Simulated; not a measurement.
# HfN (rocksalt): bands and what follows from them

What do the bands of HfN (rocksalt) imply? The runs give the Fermi surface and transport coefficients.

Method: DFT PBEsol, scalar-relativistic, plane waves, PAW.

2 further runs of the same task are left out: 2 set aside as unsound or not needed.

### 1 The system as given

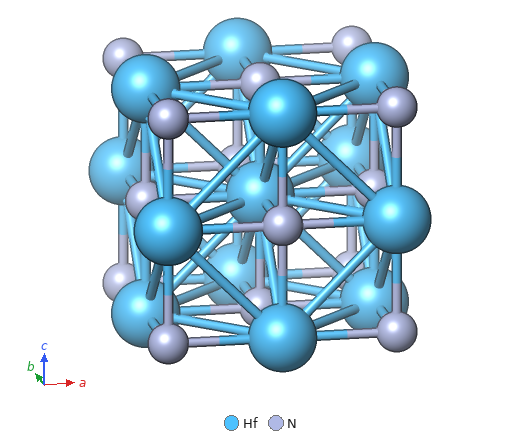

Start, viewed slightly off an axis; hafnium blue, nitrogen light blue. Atoms on the faces are drawn again on the opposite ones. The cell drawn here is the conventional one.

As a file:

```
Hf N
1.0
     0.00000    2.25900    2.25900
     2.25900    0.00000    2.25900
     2.25900    2.25900    0.00000
Hf N
1 1
Direct
  0.50000 0.50000 0.50000
  0.00000 0.00000 0.00000
```

The cell is the measured one, not relaxed. At PBEsol, an earlier run found -3.02 GPa for this cell of 11.528 Å³/atom (14×14×14 mesh), a metal on this mesh. The cell is stretched at this level.

### 2 Bands on a fine mesh, Fermi surface

Input file input.yaml:

```yaml
crystal:
  lattice:
    - [0.0, 2.2590026142, 2.2590026142]
    - [2.2590026142, 0.0, 2.2590026142]
    - [2.2590026142, 2.2590026142, 0.0]
  atoms:
    - { symbol: Hf, position: [0.5, 0.5, 0.5] }
    - { symbol: "N", position: [0.0, 0.0, 0.0] }
basis:
  ecutwfc: 420
  ecutrho_ratio: 4
kpoints:
  mp_grid: { grid: [14, 14, 14] }
hamiltonian:
  xc: pbesol
scf:
  occupations: { method: gaussian, width: 0.05 }
output:
  forces: true
  stress: true
  eigenvalues: true
  eigenstates:
    nscf_kmesh: { grid: [22, 22, 22] }
    de_dk: true
    e_range: [-2.5, 2.5]
  write_density: true
  write_potential: true
  elf: true
  volumetric_format: npy
```

Launch:

```
dft run input.yaml --threads 4 --pin off --max-ram 9216MiB --backend cpu --events-out ev --progress --plain --runs-dir out
```

The log of the run:

```text
Warning: RAYON_NUM_THREADS=4 ignored (pool sized by the plan → 4); use --threads N
Engine: dft, x86_64-unknown-linux-gnu
Pseudopotentials: kind: paw
Pseudopotential: Hf, paw, valence charge 26, recommended cutoff 420 eV (normal), Hf.paw
Pseudopotential: N, paw, valence charge 5, recommended cutoff 420 eV (normal), N.paw
Functional definition: PBEsol
  exchange = pbesol_x
  correlation = pbesol_c
Crystal: 2 atoms, lattice volume = 23.056 Å³
Basis set: ecut = 420 eV, 459 PW (Γ), exchange–correlation on 48×48×48 points (8 copies of the dense FFT grid, shifted against one another)
Bands: 20, of which v1, the nominal top of the filled ones, is band 16 counted from 1 (15 counted from 0)
Symmetry: 48 space group operations
Space group: Fm-3m (ITA 225), of the structure as read, at distance tolerance 2.8e-5 Å
k-points: 104 of 2744
Non-local potential: Hf, projectors of the file, l = 0: 3, l = 1: 2, l = 2: 2, l = 3: 3
Non-local potential: N, projectors of the file, l = 0: 2, l = 1: 2, l = 2: 1
PAW form: soft (Blöchl's): semilocal exchange-correlation on the pseudo side does not see the compensation charge
PAW frozen core: Hf, regenerated for the run's functional, and the local potential with it (the file was generated under x = pbe(κ = 0.804, μ = 0.2195149727645171), c = pbe(β = 0.06672455060314922))
PAW frozen core: N, regenerated for the run's functional, and the local potential with it (the file was generated under x = pbe(κ = 0.804, μ = 0.2195149727645171), c = pbe(β = 0.06672455060314922))
PAW one-centre angular grid: Hf, 590 points (default); XC on 64 Gauss nodes
PAW one-centre angular grid: N, 110 points (default); XC on 64 Gauss nodes
Initial density: superposition of atomic densities (neutral atoms: chi_scale 0, normalization atom), corrected by the library's trained network
Initial wavefunctions: pseudopotential atomic-orbital guess
Functional: x = pbesol(κ = 0.804, μ = 0.12345679012345678), c = pbesol(β = 0.046)
SCF iter   1: F=—  HF=-15980.246745 eV  |F-HF|=—  |Δ(HF+E_count)|=         —  Δρ=8.18e-3  dr2=1.34e-2  ethr=1.77e-3  ⟨swp⟩=5.2  Hψ=8772  notcnv=0
preconditioner: auto → Kerker (q_TF=auto, 2.866 Å⁻¹)  [metal: Δε(μ)=0.026 eV  Ē_g=18.958 eV  σ=0.050 eV  W_gap=0.28  n_scr=14 (ndim 8)  ℏωp=41.6 eV  f_vac=0.000  D(μ)=0.96/eV (n_scr^D=8)]
SCF iter   2: F=—  HF=-15980.243127 eV  |F-HF|=—  |Δ(HF+E_count)|=   3.62e-3  Δρ=2.35e-3  dr2=9.25e-4  ethr=4.33e-5  ⟨swp⟩=2.0  Hψ=3327  notcnv=0  defer=32
SCF iter   3: F=—  HF=-15980.242912 eV  |F-HF|=—  |Δ(HF+E_count)|=   2.15e-4  Δρ=8.66e-4  dr2=1.20e-4  ethr=2.98e-6  ⟨swp⟩=2.0  Hψ=2413  notcnv=0  defer=32
SCF iter   4: F=—  HF=-15980.242897 eV  |F-HF|=—  |Δ(HF+E_count)|=   1.54e-5  Δρ=3.38e-4  dr2=1.65e-5  ethr=3.86e-7  ⟨swp⟩=2.0  Hψ=3656  notcnv=0  defer=32
SCF iter   5: F=—  HF=-15980.242863 eV  |F-HF|=—  |Δ(HF+E_count)|=   3.33e-5  Δρ=9.53e-5  dr2=1.32e-6  ethr=5.32e-8  ⟨swp⟩=2.3  Hψ=3553  notcnv=0  defer=32
SCF iter   6: F=—  HF=-15980.242865 eV  |F-HF|=—  |Δ(HF+E_count)|=   1.55e-6  Δρ=1.84e-5  dr2=5.42e-8  ethr=4.25e-9  ⟨swp⟩=2.0  Hψ=3323  notcnv=0  defer=32
SCF iter   7: F=—  HF=-15980.242865 eV  |F-HF|=—  |Δ(HF+E_count)|=   1.14e-7  Δρ=5.33e-6  dr2=4.39e-9  ethr=1.75e-10  ⟨swp⟩=3.0  Hψ=3925  notcnv=0  defer=32
SCF iter   8: F=—  HF=-15980.242865 eV  |F-HF|=—  |Δ(HF+E_count)|=   3.23e-9  Δρ=1.77e-6  dr2=5.09e-10  ethr=1.42e-11  ⟨swp⟩=2.1  Hψ=3660  notcnv=0  defer=32
SCF iter   9: F=—  HF=-15980.242865 eV  |F-HF|=—  |Δ(HF+E_count)|=  3.07e-10  Δρ=2.31e-7  dr2=6.06e-12  ethr=1.00e-12  ⟨swp⟩=6.7  Hψ=12307  notcnv=0
SCF iter  10: F=-15980.242865 eV  HF=-15980.242865 eV  |F-HF|=5.46e-12  |Δ(HF+E_count)|=  3.64e-12  Δρ=3.81e-8  dr2=1.61e-13  ethr=1.00e-12  ⟨swp⟩=5.3  Hψ=8830  notcnv=0
SCF 1 converged in 10 iterations: F = -15980.242865 eV  dr2 = 1.61e-13
NSCF: frozen V_eff on 328 k-points
SCF converged after 10 iterations
Free energy (F): -15980.242865 eV
Harris-Foulkes:  -15980.242865 eV  (|F-HF|=5.46e-12)
Internal energy: -15980.241754 eV  (E = F + TS)
E sigma→0 (E₀):  -15980.242309 eV
Entropy (-TS):   -0.001111 eV (-0.555 meV/atom)
Fermi energy:    23.701653 eV
--- Per-component energies (eV) ---
  E_band       = 178.140074
  E_kinetic    = 556.522870
  E_local      = -4724.835791  (includes V_loc(G=0)·N_el)
  E_nonlocal   = -1192.721630
  E_hartree    = 2241.035847
  E_xc         = -358.769627
  E_vxc        = -344.208290  (∫ρ·V_xc dr)
  E_paw        = -6929.479854  (= ΣΔE_a)
  E_vpaw       = 1401.311137  (= ΣTr[D̂ρ^β])
  E_aug_tail   = 0.000093  (compensation charges beyond the density's cutoff)
  E_ewald      = -5573.272852
  E_core_change = 1.279190  (= ΣΔE_core)
  E_smearing   = -0.001111  (= −TS)
  E_closure    = -0.000000  (closes the sum)
  Σ components = -15980.242865   (vs F -15980.242865, Δ=0.00e0)
--- Forces (eV/Å), atoms counted from 1 ---
  atom   1  Hf     0.00000000    -0.00000000     0.00000000
  atom   2  N     -0.00000000     0.00000000     0.00000000
  max |Σ_I F_I| component: 5.51e-29 eV/Å
--- Stress (GPa, compression-positive) ---
       -3.021794       0.000000       0.000000
        0.000000      -3.021794       0.000000
        0.000000       0.000000      -3.021794
  P = ⅓ Tr σ = -3.0218 GPa (-30.218 kbar)
--- Band table (eV; the first three rows and the last of 104) ---
  k-point 0: bands = ["-38.9626", "-7.3692", "-7.3692", "-7.3692", "6.2504", "11.0874", "11.0874", "11.0874", "11.1215", "11.2218", "11.2218", "11.2218", "20.8044", "20.8044", "20.8044", "23.3087", "23.3087", "23.3087", "25.4757", "25.6255"]
  k-point 1: bands = ["-38.9595", "-7.4222", "-7.3736", "-7.3736", "6.3672", "11.0885", "11.0918", "11.0918", "11.1241", "11.2181", "11.2181", "11.2220", "20.2727", "20.4875", "20.4875", "23.4636", "23.4876", "23.4876", "25.8548", "26.0273"]
  k-point 2: bands = ["-38.9510", "-7.5675", "-7.3858", "-7.3858", "6.6972", "11.0936", "11.1042", "11.1042", "11.1318", "11.2080", "11.2080", "11.2224", "19.1567", "19.7988", "19.7988", "23.7100", "23.9445", "23.9445", "26.7713", "27.0306"]
  k-point 103: bands = ["-38.8803", "-7.9863", "-7.8771", "-7.7178", "7.8999", "11.1391", "11.1493", "11.1525", "11.1740", "11.1754", "11.2002", "11.2367", "17.6789", "18.1908", "18.2980", "24.0002", "25.6774", "29.1506", "29.2407", "29.9039"]
--- Fermi surface from the table of eigenstates, both spin states counted (twice the sheets' area in a run without spin) ---
  How far the three rows differ hints at the mesh's error and does not bound it.
  reading                E - E_F (eV)   area (Å⁻²)  resistivity times mean free path along x, y, z (Ω·m²), under one mean free path over the surface
  by tetrahedra                0.0186       46.832  6.5279e-16  6.5279e-16  6.5279e-16
  by the states' slopes  not read: the table lacks a row of a band that the level cuts (widen output.eigenstates.e_range, raise output.eigenstates.top_band)
  on every second point        0.0412       44.708  6.8380e-16  6.8380e-16  6.8380e-16
```

It took 6.3 s on 4 threads of Intel Xeon at 2.50GHz (Skylake/Cascade Lake), shared host; peak memory 0.43 GiB.

This gives: volume 11.528 Å³/atom, pressure -3.02 GPa, no gap.

Bands that cross the Fermi level on the 22×22×22 mesh (edges cut at 2.5 eV from it):

| spin | band | lowest (eV) | highest (eV) |
| --- | --- | --- | --- |
| both | 16 | -2.40 | 2.44 |
| both | 17 | -0.39 | 2.50 |
| both | 18 | -0.39 | 2.43 |

The maps below are laid out on this run's own conventional cell (a, b, c = 4.518, 4.518, 4.518 Å).

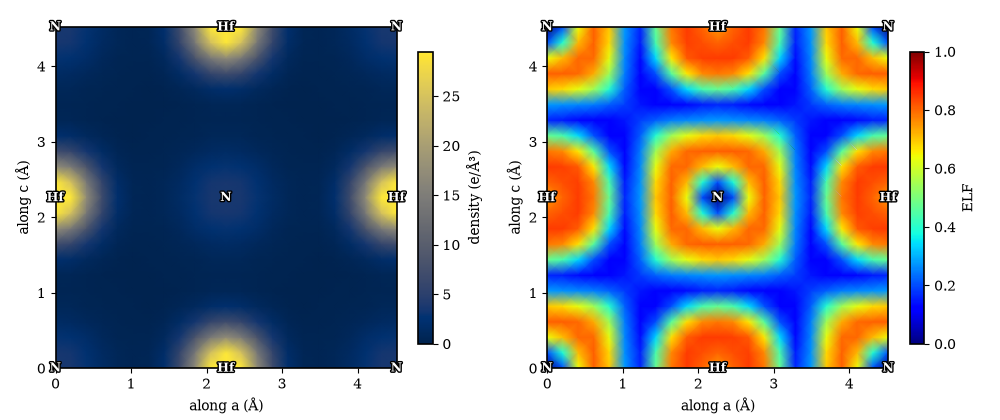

Density (left) and ELF (right) in a lattice plane of the grid's cell (edges 4.52 and 4.52 Å, at 0.000 of the third edge), which holds Hf and N. Only atoms in the plane are labelled; the density scale stops at 29.50 e/Å³. Both are smooth fields of the valence electrons: close to the nuclei they are not physical.

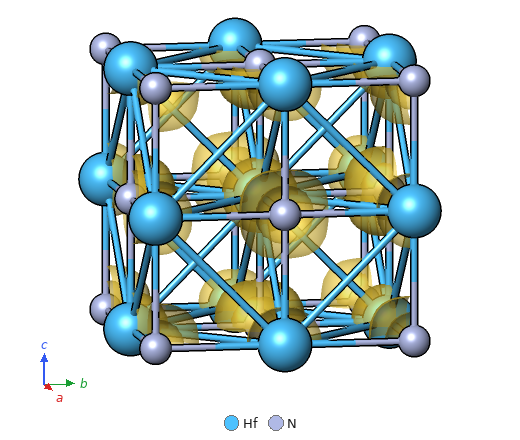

Surface of ELF = 0.75, drawn in one cell.

The highest ELF values outside the cores: 0.81 in the shell around N, 0.7 Å from N.

### 3 States of the whole zone by energy, transport at constant relaxation time

Changes to input.yaml since step 2:

```diff
@@ -21,9 +21,2 @@
   eigenvalues: true
-  eigenstates:
-    nscf_kmesh: { grid: [22, 22, 22] }
-    de_dk: true
-    e_range: [-2.5, 2.5]
-  write_density: true
-  write_potential: true
-  elf: true
-  volumetric_format: npy
+  states_by_energy: { minimum_broadening: 0.025 }
```

Launch:

```
dft run input.yaml --threads 4 --pin off --max-ram 9216MiB --backend cpu --events-out ev --progress --plain --runs-dir out
```

The log of the run:

```text
Warning: RAYON_NUM_THREADS=4 ignored (pool sized by the plan → 4); use --threads N
[... 7 set-up lines as earlier in the session ...]
Crystal: 2 atoms, lattice volume = 23.056 Å³
Basis set: ecut = 420 eV, 459 PW (Γ), exchange–correlation on 48×48×48 points (8 copies of the dense FFT grid, shifted against one another)
Bands: 20, of which v1, the nominal top of the filled ones, is band 16 counted from 1 (15 counted from 0)
[... 2 set-up lines as earlier in the session ...]
k-points: 104 of 2744
[... 10 set-up lines as earlier in the session ...]
SCF iter   1: F=—  HF=-15980.246745 eV  |F-HF|=—  |Δ(HF+E_count)|=         —  Δρ=8.18e-3  dr2=1.34e-2  ethr=1.77e-3  ⟨swp⟩=5.2  Hψ=8772  notcnv=0
preconditioner: auto → Kerker (q_TF=auto, 2.866 Å⁻¹)  [metal: Δε(μ)=0.026 eV  Ē_g=18.958 eV  σ=0.050 eV  W_gap=0.28  n_scr=14 (ndim 8)  ℏωp=41.6 eV  f_vac=0.000  D(μ)=0.96/eV (n_scr^D=8)]
SCF iter   2: F=—  HF=-15980.243127 eV  |F-HF|=—  |Δ(HF+E_count)|=   3.62e-3  Δρ=2.35e-3  dr2=9.25e-4  ethr=4.33e-5  ⟨swp⟩=2.0  Hψ=3327  notcnv=0  defer=32
SCF iter   3: F=—  HF=-15980.242912 eV  |F-HF|=—  |Δ(HF+E_count)|=   2.15e-4  Δρ=8.66e-4  dr2=1.20e-4  ethr=2.98e-6  ⟨swp⟩=2.0  Hψ=2413  notcnv=0  defer=32
SCF iter   4: F=—  HF=-15980.242897 eV  |F-HF|=—  |Δ(HF+E_count)|=   1.54e-5  Δρ=3.38e-4  dr2=1.65e-5  ethr=3.86e-7  ⟨swp⟩=2.0  Hψ=3656  notcnv=0  defer=32
SCF iter   5: F=—  HF=-15980.242863 eV  |F-HF|=—  |Δ(HF+E_count)|=   3.34e-5  Δρ=9.53e-5  dr2=1.32e-6  ethr=5.32e-8  ⟨swp⟩=2.3  Hψ=3553  notcnv=0  defer=32
SCF iter   6: F=—  HF=-15980.242865 eV  |F-HF|=—  |Δ(HF+E_count)|=   1.59e-6  Δρ=1.86e-5  dr2=5.59e-8  ethr=3.23e-10  ⟨swp⟩=5.4  Hψ=10579  notcnv=0
SCF iter   7: F=-15980.242865 eV  HF=-15980.242865 eV  |F-HF|=1.47e-8  |Δ(HF+E_count)|=   1.14e-7  Δρ=5.27e-6  dr2=4.41e-9  ethr=1.80e-10  ⟨swp⟩=5.0  Hψ=7778  notcnv=0
SCF 1 converged in 7 iterations: F = -15980.242865 eV  dr2 = 4.41e-9
NSCF: frozen V_eff on 8 k-points
SCF converged after 7 iterations
Free energy (F): -15980.242865 eV
Harris-Foulkes:  -15980.242865 eV  (|F-HF|=1.47e-8)
Internal energy: -15980.241754 eV  (E = F + TS)
E sigma→0 (E₀):  -15980.242309 eV
Entropy (-TS):   -0.001111 eV (-0.556 meV/atom)
Fermi energy:    23.701637 eV
--- Per-component energies (eV) ---
  E_band       = 178.134863
  E_kinetic    = 556.523017
  E_local      = -4724.839631  (includes V_loc(G=0)·N_el)
  E_nonlocal   = -1192.725804
  E_hartree    = 2241.039475
  E_xc         = -358.769714
  E_vxc        = -344.208362  (∫ρ·V_xc dr)
  E_paw        = -6929.475528  (= ΣΔE_a)
  E_vpaw       = 1401.308705  (= ΣTr[D̂ρ^β])
  E_aug_tail   = 0.000093  (compensation charges beyond the density's cutoff)
  E_ewald      = -5573.272852
  E_core_change = 1.279190  (= ΣΔE_core)
  E_smearing   = -0.001111  (= −TS)
  E_closure    = 0.000000  (closes the sum)
  Σ components = -15980.242865   (vs F -15980.242865, Δ=0.00e0)
--- Forces (eV/Å), atoms counted from 1 ---
  atom   1  Hf     0.00000000    -0.00000000     0.00000000
  atom   2  N     -0.00000000     0.00000000     0.00000000
  max |Σ_I F_I| component: 5.76e-29 eV/Å
--- Stress (GPa, compression-positive) ---
       -3.021703       0.000000       0.000000
        0.000000      -3.021703      -0.000000
        0.000000       0.000000      -3.021703
  P = ⅓ Tr σ = -3.0217 GPa (-30.217 kbar)
--- Band table (eV; the first three rows and the last of 104) ---
  k-point 0: bands = ["-38.9627", "-7.3693", "-7.3693", "-7.3693", "6.2504", "11.0871", "11.0871", "11.0871", "11.1212", "11.2215", "11.2215", "11.2215", "20.8044", "20.8044", "20.8044", "23.3086", "23.3086", "23.3086", "25.4757", "25.6254"]
  k-point 1: bands = ["-38.9597", "-7.4223", "-7.3737", "-7.3737", "6.3672", "11.0882", "11.0914", "11.0914", "11.1238", "11.2178", "11.2178", "11.2216", "20.2727", "20.4875", "20.4875", "23.4636", "23.4876", "23.4876", "25.8548", "26.0273"]
  k-point 2: bands = ["-38.9511", "-7.5676", "-7.3858", "-7.3858", "6.6972", "11.0933", "11.1039", "11.1039", "11.1315", "11.2076", "11.2076", "11.2221", "19.1567", "19.7988", "19.7988", "23.7099", "23.9445", "23.9445", "26.7713", "27.0305"]
  k-point 103: bands = ["-38.8805", "-7.9864", "-7.8772", "-7.7178", "7.8999", "11.1388", "11.1490", "11.1522", "11.1737", "11.1751", "11.1999", "11.2364", "17.6789", "18.1908", "18.2980", "24.0002", "25.6774", "29.1506", "29.2407", "29.9038"]
```

Wall time 4.4 min (4 threads of Intel Xeon at 2.50GHz (Skylake/Cascade Lake), shared host); peak memory 1.3 GiB.

Result: volume 11.528 Å³/atom, pressure -3.02 GPa, metallic.

A script then sums the file of states by energy over Fermi windows, for rigid-band transport at a constant relaxation time τ. Negative carriers are holes, and the chemical potential counts from the run's Fermi level:

| T (K) | electrons added (10¹⁹ cm⁻³) | chemical potential (eV) | σ/τ xx (10²⁰/Ω m s) | Seebeck xx (μV/K) | Lorenz xx (10⁻⁸ V²/K²) |
| --- | --- | --- | --- | --- | --- |
| 300 | 0 | 0.008 | 17.4 | -2 | 2.44 |
| 300 | 1 | 0.008 | 17.4 | -2 | 2.44 |
| 300 | -1 | 0.007 | 17.4 | -2 | 2.44 |
| 300 | 10 | 0.012 | 17.5 | -2 | 2.44 |
| 300 | -10 | 0.004 | 17.4 | -2 | 2.44 |
| 300 | 100 | 0.045 | 17.6 | -2 | 2.44 |
| 300 | -100 | -0.030 | 17.2 | -2 | 2.44 |
| 600 | 0 | 0.007 | 17.4 | -5 | 2.43 |
| 600 | 1 | 0.007 | 17.4 | -5 | 2.43 |
| 600 | -1 | 0.007 | 17.4 | -5 | 2.43 |
| 600 | 10 | 0.011 | 17.4 | -5 | 2.43 |
| 600 | -10 | 0.003 | 17.4 | -5 | 2.43 |
| 600 | 100 | 0.045 | 17.6 | -4 | 2.43 |
| 600 | -100 | -0.031 | 17.2 | -5 | 2.43 |
| 900 | 0 | 0.006 | 17.4 | -7 | 2.42 |
| 900 | 1 | 0.006 | 17.4 | -7 | 2.42 |
| 900 | -1 | 0.005 | 17.4 | -7 | 2.42 |
| 900 | 10 | 0.010 | 17.4 | -7 | 2.42 |
| 900 | -10 | 0.002 | 17.4 | -7 | 2.42 |
| 900 | 100 | 0.044 | 17.6 | -7 | 2.42 |
| 900 | -100 | -0.032 | 17.2 | -7 | 2.42 |

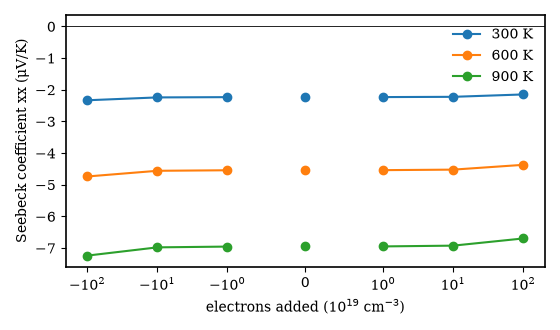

Seebeck coefficient against doping.

### 4 What came out

| quantity | value |
| --- | --- |
| Fermi-surface area, spins summed | 46.83 Å⁻² |
| resistivity × mean free path, xx and zz | 0.65, 0.65 × 10⁻¹⁵ Ω m² |
| largest S²σ/τ along x | at 900 K with 100 × 10¹⁹ cm⁻³ holes, S = -7 μV/K |

In words: On the fine mesh the Fermi surface has sheets from 3 bands. Among the cases computed, S²σ/τ along x is largest at 900 K for hole doping of 100 × 10¹⁹ cm⁻³. That is the edge of the range tried, not a located peak. Spin–orbit coupling is left out, though the cell holds Hf; in elements this heavy it can shift levels and gaps by tenths of an eV. Spin polarisation wasn't allowed in this run.
